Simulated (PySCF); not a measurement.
NMR shielding calculation of CH₇Ge₂NO

The run: NMR shielding calculation of CH₇Ge₂NO, SMILES O=C[N]([GeH3])[GeH3]. Method and program: GIAO KT2/pcSseg-1 NMR shielding, non-relativistic, IEF-PCM benzene (PySCF 2.14.0).

The geometry comes from this level: GFN2-xTB, MD frame at 1599 fs, 600 K. Figures and captions count atoms from 1; the log counts them from 0 in places.

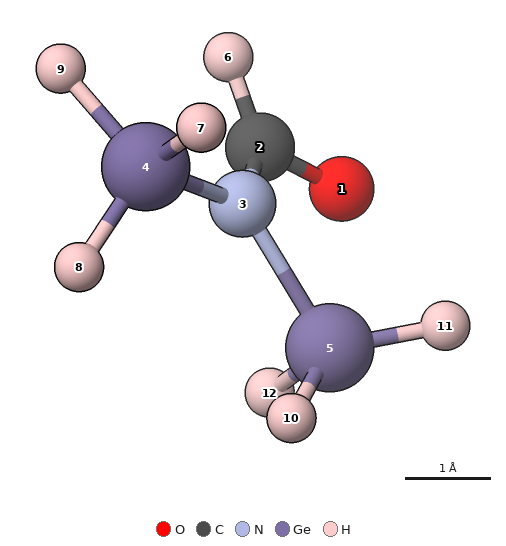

Fig. 1: The structure (ball-and-stick view, seen at a tilt; atoms are numbered from 1 in the order of the input). Sticks mark near contacts.

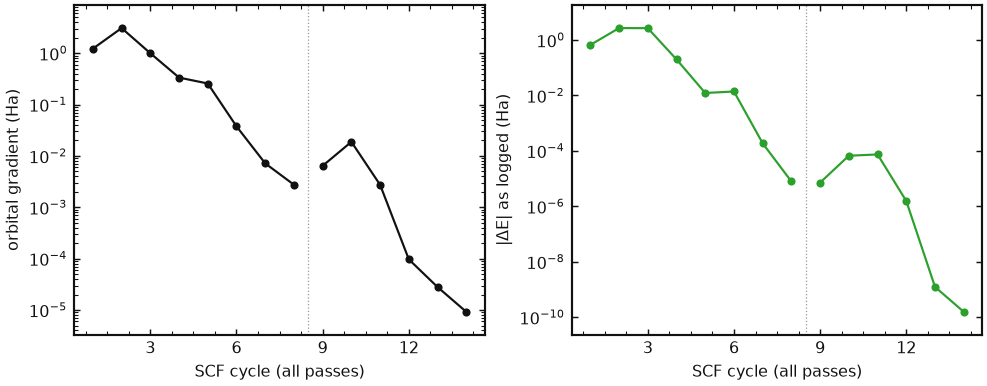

Fig. 2: Convergence of the self-consistent field: orbital gradient and size of the energy change against the SCF cycle. The dotted line marks the change from a coarse to the final integration grid. The first 8 cycles use a coarse grid, the final grid takes over at cycle 9, and the field converges after 14 cycles in all.

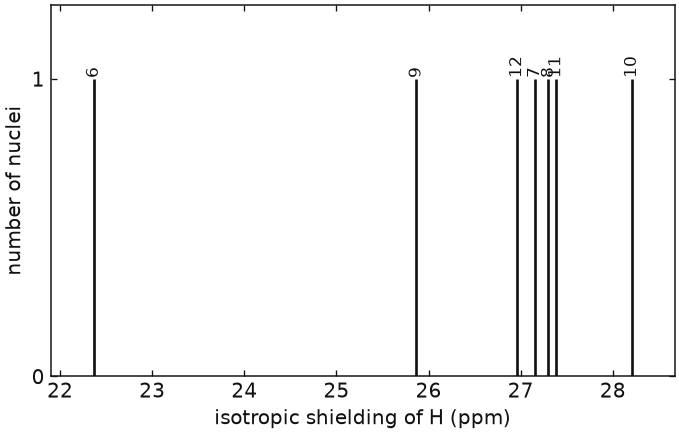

Fig. 3: Isotropic shieldings of the hydrogen nuclei in this fixed geometry, labelled by atom number; shielding grows to the right, so chemical shift grows to the left. The least shielded is H6 (22.4 ppm), the most shielded H10 (28.2 ppm).

These pictures come from the run below.

Input:
```
{"job": {"kind": "nmr", "xc": "KT2", "basis": "pcSseg-1", "pop": false, "solvent": "benzene"}, "charge": 0, "multiplicity": 1}
O     -0.907468     1.510746    -1.520186
C     -1.436210     0.416085    -1.915473
N     -0.586532    -0.575218    -1.861636
Ge    -0.936561    -2.366092    -2.142120
Ge     1.221589     0.267530    -1.608518
H     -2.559801     0.210958    -1.931843
H     -0.907095    -3.215705    -0.918927
H      0.087422    -2.924254    -3.053706
H     -2.359604    -2.652631    -2.771819
H      2.154638    -0.768023    -1.842310
H      1.269058     0.991735    -0.406611
H      1.258840     1.045188    -2.875002
```

The first line tells a small driver script what to run in PySCF; the rest is the geometry in Å.

Command:
```bash
OMP_NUM_THREADS=1 python <driver script> task.json out
```

Log:
```
coarse grid: 47616 points
cycle   1  E = -4345.3696497328  dE = -6.652e-01  |g| = 1.224e+00  |ddm| = 3.318e+00
cycle   2  E = -4342.6732489741  dE =  2.696e+00  |g| = 3.083e+00  |ddm| = 4.372e+00
cycle   3  E = -4345.3545725392  dE = -2.681e+00  |g| = 9.988e-01  |ddm| = 4.362e+00
cycle   4  E = -4345.5545371061  dE = -2.000e-01  |g| = 3.352e-01  |ddm| = 8.037e-01
cycle   5  E = -4345.5668091508  dE = -1.227e-02  |g| = 2.571e-01  |ddm| = 4.518e-01
cycle   6  E = -4345.5806879157  dE = -1.388e-02  |g| = 3.765e-02  |ddm| = 2.138e-01
cycle   7  E = -4345.5808752216  dE = -1.873e-04  |g| = 7.168e-03  |ddm| = 3.630e-02
cycle   8  E = -4345.5808830765  dE = -7.855e-06  |g| = 2.750e-03  |ddm| = 6.477e-03
final grid: 97088 points
cycle   9  E = -4345.5808843101  dE =  7.168e-06  |g| = 6.423e-03  |ddm| = 8.092e-03
cycle  10  E = -4345.5808174716  dE =  6.684e-05  |g| = 1.881e-02  |ddm| = 2.008e-02
cycle  11  E = -4345.5808917471  dE = -7.428e-05  |g| = 2.738e-03  |ddm| = 1.510e-02
cycle  12  E = -4345.5808932951  dE = -1.548e-06  |g| = 9.689e-05  |ddm| = 1.930e-03
cycle  13  E = -4345.5808932963  dE = -1.233e-09  |g| = 2.803e-05  |ddm| = 8.292e-05
cycle  14  E = -4345.5808932965  dE = -1.555e-10  |g| = 9.226e-06  |ddm| = 2.853e-05
converged SCF energy = -4345.5808932965

GIAO shielding tensors (ppm)
atom      isotropic    diamagn.    paramagn.     s11        s22        s33       span
  0 O     -149.644     404.505    -554.149   -310.692   -232.381     94.142    404.834
  1 C       14.960     255.914    -240.954    -62.353     17.929     89.304    151.658
  2 N      125.205     337.850    -212.645     36.107    141.368    198.141    162.034
  3 Ge    1515.913    2757.656   -1241.743   1391.230   1458.070   1698.438    307.208
  4 Ge    1489.164    2759.584   -1270.420   1366.622   1431.648   1669.223    302.601
  5 H       22.363      27.932      -5.568     19.007     21.997     26.086      7.079
  6 H       27.152      29.267      -2.116     20.352     22.157     38.945     18.592
  7 H       27.302      28.088      -0.786     19.878     23.628     38.399     18.520
  8 H       25.866      25.867      -0.001     20.144     21.652     35.803     15.659
  9 H       28.204      31.778      -3.575     20.734     23.917     39.960     19.226
 10 H       27.381      31.436      -4.054     19.633     22.442     40.069     20.436
 11 H       26.957      29.316      -2.359     20.188     22.505     38.178     17.990
```

Summary:

| quantity | value |
| --- | --- |
| outcome | converged |
| total energy | −4345.580893 hartree |
| HOMO | −6.07 eV |
| LUMO | −1.34 eV |
| dipole moment | 2.78 D |
| isotropic shielding, O | −149.6 ppm |
| isotropic shielding, C | 15.0 ppm |
| isotropic shielding, N | 125.2 ppm |
| isotropic shielding, Ge | 1489.2 to 1515.9 ppm |
| isotropic shielding, H | 22.4 to 28.2 ppm |
| hardware | 1 CPU thread, shared host |
| wall time | 24 s |
| peak memory | 0.84 GiB |

Remarks:

Spin–orbit coupling is left out, which matters for the heavy atoms.

Hardware used: one thread of Arm Neoverse N1. The machine was shared with other jobs.
